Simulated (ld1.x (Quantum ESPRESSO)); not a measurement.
# Pseudopotential generation, with input and output: B

- system: boron (B, Z = 5), core [He], reference valence 2s1.75 2p1.25, valence charge 3.
- method: ultrasoft potential, LDA (PZ), non-relativistic, made with ld1.x (Quantum ESPRESSO) 7.5

Results in brief:

- outcome: generated, but the overlap operator is not positive, so unusable
- configuration tests: test run stopped at test 4 of 9 (negative rho)
- lowest eigenvalue of the overlap operator S in a Bessel basis (separate test): -6.8 (d channel); it is negative, so in a basis up to 400 Ry S is not positive definite
- density cutoff estimated by the generator: 360 Ry
- largest excitation error among the tests solved: +101 meV (all-electron minus pseudo) for 2s1 2p0
- range over which the phases arctan(r u′/u) at the test radius agree within 0.05 rad (a looser test near the poles than one of phase shifts): s: up to about 4.7 Ry; p: up to about -0.0 Ry; d: up to about 1.0 Ry
- hardware: 1 CPU thread, shared host
- wall time: 0.57 s

Notes:

The d channel couldn't be tested for ghost states or cutoffs, since the overlap operator isn't positive definite there.

Input:
```
 &input
   title='B', zed=5., rel=0, dft='PZ', iswitch=3,
   config='[He] 2s1.75 2p1.25 3d-2',
   nld=3, rlderiv=4.90, eminld=-3.0, emaxld=5.0, deld=0.02
 /
 &inputp
   pseudotype=3, tm=.true., lloc=-1, rcloc=1.50,
   nlcc=.false.,
   which_augfun='PSQ', rmatch_augfun=1.05,
   file_pseudopw='B.UPF', file_wfcaegen='ae.wfc', file_wfcncgen='nc.wfc', file_beta='beta', file_chi='chi', file_wfcusgen='us.wfc'
 /
6
2S  1  0   1.75   0.00  1.35  1.75  0.0
2S  1  0   0.00   1.40  1.35  1.75  0.0
2P  2  1   1.25   0.00  3.15  4.20  0.0
2P  2  1   0.00   4.15  3.15  4.20  0.0
3D  3  2  -2.00   0.20  3.80  4.50  0.0
3D  3  2  -2.00   1.55  3.80  4.50  0.0
 &test
   configts(1)='2s1.75 2p1.25'
 /
```

Input of the test run:
```
 &input
   title='B', zed=5., rel=0, dft='PZ', iswitch=2,
   config='[He] 2s1.75 2p1.25 3d-2'
 /
 &test
   file_pseudo='B.UPF', nconf=10,
   configts(1)='2s1.75 2p1.25',
   configts(2)='2s2 2p1',
   configts(3)='2s2 2p0',
   configts(4)='2s1 2p0',
   configts(5)='2s1 2p1',
   configts(6)='2s0 2p3',
   configts(7)='2s1 2p2',
   configts(8)='2s2 2p0.5',
   configts(9)='2s1.75 2p1.25', lsdts(9)=1,
   configts(10)='2s2 2p1', lsdts(10)=1
 /
```

Launched with:
```bash
ld1.x < B.in > B.out
```

Log:
```
     Program LD1 v.7.5
     --------------------------- All-electron run ----------------------------

     B

     atomic number is  5.00
     dft =PZ   lsd =0 sic =0 latt =0  beta=0.20 tr2=1.0E-14
     Exchange-correlation= PZ
                           (   1   1   0   0   0   0   0)
     mesh =1059 r(mesh) = 101.04461 a.u. xmin = -7.00 dx = 0.01250
     1 Ry =  13.60569312 eV

     n l     nl                  e(Ry)          e(Ha)          e(eV)
     1 0     1S 1( 2.00)       -13.1475        -6.5738      -178.8814
     2 0     2S 1( 1.75)        -0.6989        -0.3495        -9.5092
     2 1     2P 1( 1.25)        -0.2820        -0.1410        -3.8374

     final scf error:  5.7E-15 reached in  25 iterations

     Etot =     -48.582242 Ry,     -24.291121 Ha,    -660.995075 eV

     Ekin =      48.217041 Ry,      24.108521 Ha,     656.026267 eV
     Encl =    -112.706989 Ry,     -56.353495 Ha,   -1533.456711 eV
     Eh   =      22.930839 Ry,      11.465420 Ha,     311.989965 eV
     Exc  =      -7.023133 Ry,      -3.511567 Ha,     -95.554595 eV

     normalization and overlap integrals

     s(1S/1S) =  1.000000  <r> =   0.3322  <r2> =    0.1500  r(max) =   0.2129
     s(2S/2S) =  1.000000  <r> =   1.9621  <r2> =    4.6533  r(max) =   1.5152
     s(2P/2P) =  1.000000  <r> =   2.2768  <r2> =    6.7213  r(max) =   1.5536

     ------------------------ End of All-electron run ------------------------

     --------------------- Generating US pseudopotential ---------------------

      Generating local potential from pseudized AE potential:
      Matching radius rcloc =   1.5000

      Local pseudo, rcloc= 1.515 Estimated cut-off energy=    10.36 Ry
      Wfc-us  2S rcutus= 1.760  Estimated cut-off energy=    14.80 Ry
      Wfc-us  2S rcutus= 1.760  Estimated cut-off energy=    21.84 Ry
      Wfc-us  2P rcutus= 4.223  Estimated cut-off energy=     4.62 Ry
      Wfc-us  2P rcutus= 4.223  Estimated cut-off energy=     6.39 Ry
      Wfc-us  3D rcutus= 4.552  Estimated cut-off energy=     5.14 Ry
      Wfc-us  3D rcutus= 4.552  Estimated cut-off energy=    10.56 Ry

     Q pseudized with Bessel functions
     Expected ecutrho=     360.3297 due to l1=  2   l2=  2

     ------------------- End of pseudopotential generation -------------------

     --------------------------- All-electron run ----------------------------

     B

     atomic number is  5.00
     dft =PZ   lsd =0 sic =0 latt =0  beta=0.20 tr2=1.0E-14
     Exchange-correlation= PZ
                           (   1   1   0   0   0   0   0)
     mesh =1059 r(mesh) = 101.04461 a.u. xmin = -7.00 dx = 0.01250
     1 Ry =  13.60569312 eV

     n l     nl                  e(Ry)          e(Ha)          e(eV)
     1 0     1S 1( 2.00)       -13.1475        -6.5738      -178.8814
     2 0     2S 1( 1.75)        -0.6989        -0.3495        -9.5092
     2 1     2P 1( 1.25)        -0.2820        -0.1410        -3.8374

     final scf error:  5.7E-15 reached in  25 iterations

     Etot =     -48.582242 Ry,     -24.291121 Ha,    -660.995075 eV

     Ekin =      48.217041 Ry,      24.108521 Ha,     656.026267 eV
     Encl =    -112.706989 Ry,     -56.353495 Ha,   -1533.456711 eV
     Eh   =      22.930839 Ry,      11.465420 Ha,     311.989965 eV
     Exc  =      -7.023133 Ry,      -3.511567 Ha,     -95.554595 eV

     normalization and overlap integrals

     s(1S/1S) =  1.000000  <r> =   0.3322  <r2> =    0.1500  r(max) =   0.2129
     s(2S/2S) =  1.000000  <r> =   1.9621  <r2> =    4.6533  r(max) =   1.5152
     s(2P/2P) =  1.000000  <r> =   2.2768  <r2> =    6.7213  r(max) =   1.5536

     ------------------------ End of All-electron run ------------------------

     Computing logarithmic derivative in   4.87603
     Computing logarithmic derivative in   4.87603
     Computing the partial wave expansion
     R is outside the sphere for l=    0 j= 0.00
     R is outside the sphere for l=    0 j= 0.00
     R is outside the sphere for l=    1 j= 0.00
     R is outside the sphere for l=    1 j= 0.00
     R is outside the sphere for l=    2 j= 0.00
     R is outside the sphere for l=    2 j= 0.00

     ---------------------- Testing the pseudopotential ----------------------

     B

     atomic number is  5.00   valence charge is  3.00
     dft =PZ   lsd =0 sic =0 latt =0  beta=0.20 tr2=1.0E-14
     mesh =1059 r(mesh) = 101.04461 xmin = -7.00 dx = 0.01250

     n l     nl             e AE (Ry)        e PS (Ry)    De AE-PS (Ry)
     1 0     2S   1( 1.75)       -0.69891       -0.69891        0.00000
     2 1     2P   1( 1.25)       -0.28205       -0.28205        0.00000

     eps = 1.2E-22  iter =  1

     Etot =     -48.582242 Ry,     -24.291121 Ha,    -660.995075 eV
     Etotps =    -5.056840 Ry,      -2.528420 Ha,     -68.801814 eV

     Ekin =       1.492578 Ry,       0.746289 Ha,      20.307561 eV
     Encl =     -10.618107 Ry,      -5.309053 Ha,    -144.466701 eV
     Ehrt =       3.949480 Ry,       1.974740 Ha,      53.735408 eV
     Ecxc =      -1.543303 Ry,      -0.771652 Ha,     -20.997712 eV
     Epseu=       1.662512 Ry,       0.831256 Ha,      22.619630 eV

     ---------------------- End of pseudopotential test ----------------------
```

Output of the test run (extracts):
```
     ---------------------- Testing the pseudopotential ----------------------

     B

     atomic number is  5.00   valence charge is  3.00
     dft =PZ   lsd =0 sic =0 latt =0  beta=0.20 tr2=1.0E-14
     mesh =1059 r(mesh) = 101.04461 xmin = -7.00 dx = 0.01250

     n l     nl             e AE (Ry)        e PS (Ry)    De AE-PS (Ry)
     1 0     2S   1( 1.75)       -0.69891       -0.69891        0.00000
     2 1     2P   1( 1.25)       -0.28205       -0.28205        0.00000

     eps = 1.1E-21  iter =  1

     Etot =     -48.582242 Ry,     -24.291121 Ha,    -660.995075 eV
     Etotps =    -5.056840 Ry,      -2.528420 Ha,     -68.801814 eV

     Ekin =       1.492578 Ry,       0.746289 Ha,      20.307561 eV
     Encl =     -10.618107 Ry,      -5.309053 Ha,    -144.466701 eV
     Ehrt =       3.949480 Ry,       1.974740 Ha,      53.735408 eV
     Ecxc =      -1.543303 Ry,      -0.771652 Ha,     -20.997712 eV
     Epseu=       1.662512 Ry,       0.831256 Ha,      22.619630 eV

     ---------------------- End of pseudopotential test ----------------------

     ---------------------- Testing the pseudopotential ----------------------

     B

     atomic number is  5.00   valence charge is  3.00
     dft =PZ   lsd =0 sic =0 latt =0  beta=0.20 tr2=1.0E-14
     mesh =1059 r(mesh) = 101.04461 xmin = -7.00 dx = 0.01250

     n l     nl             e AE (Ry)        e PS (Ry)    De AE-PS (Ry)
     1 0     2S   1( 2.00)       -0.68982       -0.68997        0.00015
     2 1     2P   1( 1.00)       -0.27358       -0.27339       -0.00019

     eps = 1.0E-17  iter =  7

     Etot =     -48.686382 Ry,     -24.343191 Ha,    -662.411972 eV
     Etotps =    -5.161022 Ry,      -2.580511 Ha,     -70.219278 eV
     dEtot_ae =      -0.104140 Ry
     dEtot_ps =      -0.104182 Ry,   Delta E=       0.000042 Ry

     Ekin =       1.573461 Ry,       0.786731 Ha,      21.408031 eV
     Encl =     -10.646047 Ry,      -5.323024 Ha,    -144.846849 eV
     Ehrt =       3.979661 Ry,       1.989830 Ha,      54.146043 eV
     Ecxc =      -1.555285 Ry,      -0.777643 Ha,     -21.160732 eV
     Epseu=       1.487188 Ry,       0.743594 Ha,      20.234229 eV

     ---------------------- End of pseudopotential test ----------------------

     ---------------------- Testing the pseudopotential ----------------------

     B

     atomic number is  5.00   valence charge is  3.00
     dft =PZ   lsd =0 sic =0 latt =0  beta=0.20 tr2=1.0E-14
     mesh =1059 r(mesh) = 101.04461 xmin = -7.00 dx = 0.01250

     n l     nl             e AE (Ry)        e PS (Ry)    De AE-PS (Ry)
     1 0     2S   1( 2.00)       -1.42673       -1.42486       -0.00187
     2 1     2P   1( 0.00)       -0.98950       -0.98950        0.00000

     eps = 2.4E-17  iter =  7

     Etot =     -48.074221 Ry,     -24.037111 Ha,    -654.083104 eV
     Etotps =    -4.550278 Ry,      -2.275139 Ha,     -61.909692 eV
     dEtot_ae =       0.508021 Ry
     dEtot_ps =       0.506562 Ry,   Delta E=       0.001459 Ry

     Ekin =       1.537148 Ry,       0.768574 Ha,      20.913964 eV
     Encl =      -7.756890 Ry,      -3.878445 Ha,    -105.537869 eV
     Ehrt =       2.015975 Ry,       1.007987 Ha,      27.428733 eV
     Ecxc =      -1.039981 Ry,      -0.519991 Ha,     -14.149668 eV
     Epseu=       0.693471 Ry,       0.346735 Ha,       9.435148 eV

     ---------------------- End of pseudopotential test ----------------------

     ---------------------- Testing the pseudopotential ----------------------

     B

     atomic number is  5.00   valence charge is  3.00
     dft =PZ   lsd =0 sic =0 latt =0  beta=0.20 tr2=1.0E-14
     mesh =1059 r(mesh) = 101.04461 xmin = -7.00 dx = 0.01250

     n l     nl             e AE (Ry)        e PS (Ry)    De AE-PS (Ry)
     1 0     2S   1( 1.00)       -2.30279       -2.29043       -0.01236  !
     2 1     2P   1( 0.00)       -1.87551       -1.87551        0.00000

     eps = 5.3E-17  iter =  7

     Etot =     -46.214891 Ry,     -23.107446 Ha,    -628.785630 eV
     Etotps =    -2.696879 Ry,      -1.348440 Ha,     -36.692912 eV
     dEtot_ae =       2.367351 Ry
     dEtot_ps =       2.359961 Ry,   Delta E=       0.007390 Ry

     Ekin =       0.928818 Ry,       0.464409 Ha,      12.637209 eV
     Encl =      -4.116607 Ry,      -2.058303 Ha,     -56.009285 eV
     Ehrt =       0.543144 Ry,       0.271572 Ha,       7.389851 eV
     Ecxc =      -0.452232 Ry,      -0.226116 Ha,      -6.152930 eV
     Epseu=       0.399998 Ry,       0.199999 Ha,       5.442244 eV

     ---------------------- End of pseudopotential test ----------------------
```

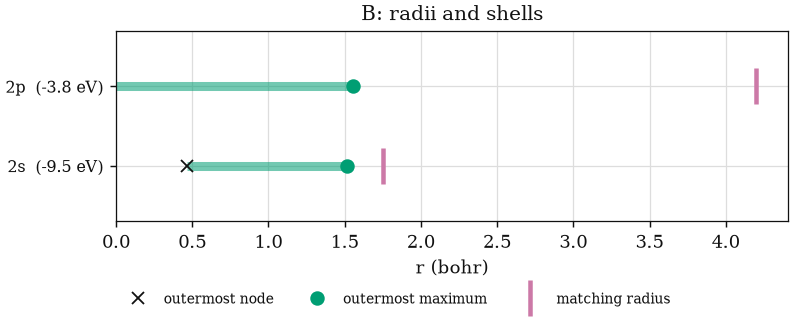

Figure 1. Outer shells of the all-electron reference atom: each bar runs from the outermost node (or the nucleus) to the outermost maximum of u(r); the tick is the radius chosen for the pseudo-wave. Shells without a tick have no pseudo-wave of their own. Levels, nodes and maxima are from ld1.x, non-relativistic.

- Radii against the shells: 2s: 1.75 bohr, outside the maximum; 2p: 4.20 bohr, outside the maximum. The d channel couldn't be tested for ghost states or cutoffs, since the overlap operator isn't positive definite there.

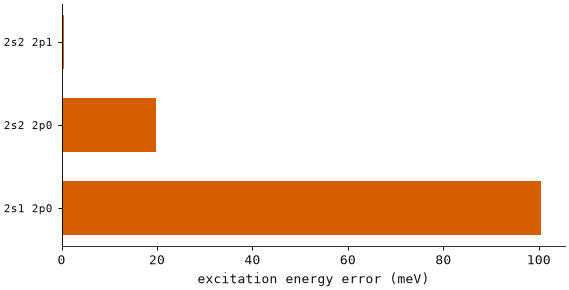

Figure 2. Errors, all-electron minus pseudo, of the energies of valence configurations relative to the unpolarised reference 2s1.75 2p1.25. Not all tests gave a result: test run stopped at test 4 of 9 (negative rho).

- Worst configuration: 2s1 2p0 (charge +2): the error is +101 meV on an all-electron energy of +32.21 eV relative to the reference, or 0.31 %. The potential isn't sound: its overlap operator has a negative eigenvalue, -6.8.

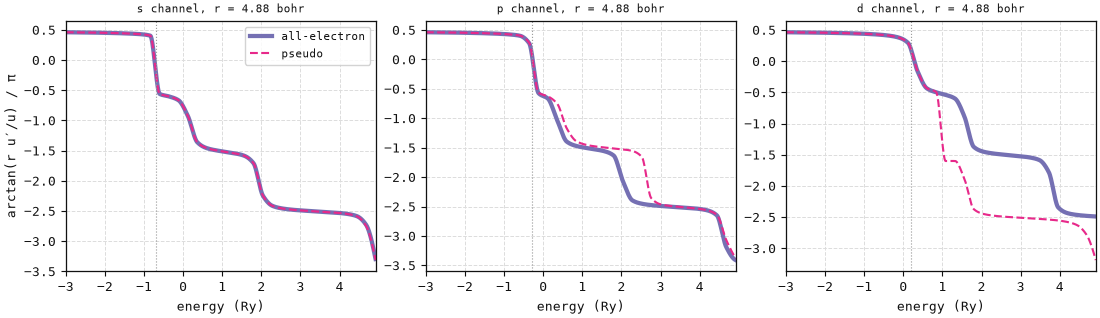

Figure 3. Unwrapped phase arctan(r u′/u) in units of π against energy, all-electron (solid) and pseudo (dashed); the pseudo phase is matched to the all-electron one at the reference energy. Here u = r R(r). A near-vertical step is a level narrower than the spacing of the points behind the curves. The dotted line marks the reference energy of the channel.

- First channel to depart above its reference energy: the p channel: its phase error passes 0.05 rad 0.3 Ry above its reference energy, against 0.8 Ry for d.
- Range over which the phases agree within 0.05 rad: s: up to about 4.7 Ry; p: up to about -0.0 Ry; d: up to about 1.0 Ry.

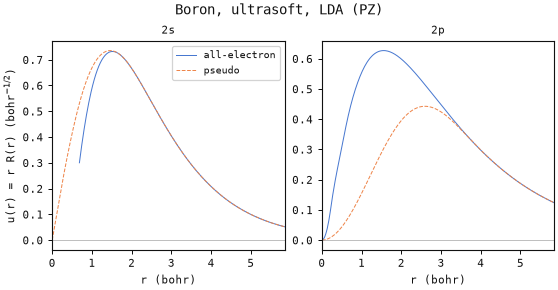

Figure 4. Pseudo-waves (dashed) against the all-electron radial functions (solid). The innermost oscillations of some all-electron curves aren't drawn. Reference configuration 2s1.75 2p1.25.

- Matching radii: 2s at 1.75 bohr; 2p at 4.20 bohr. The curves merge smoothly, so the plot gives these only roughly.
- Nodes of the pseudo-waves: 2s has no node; 2p has no node.
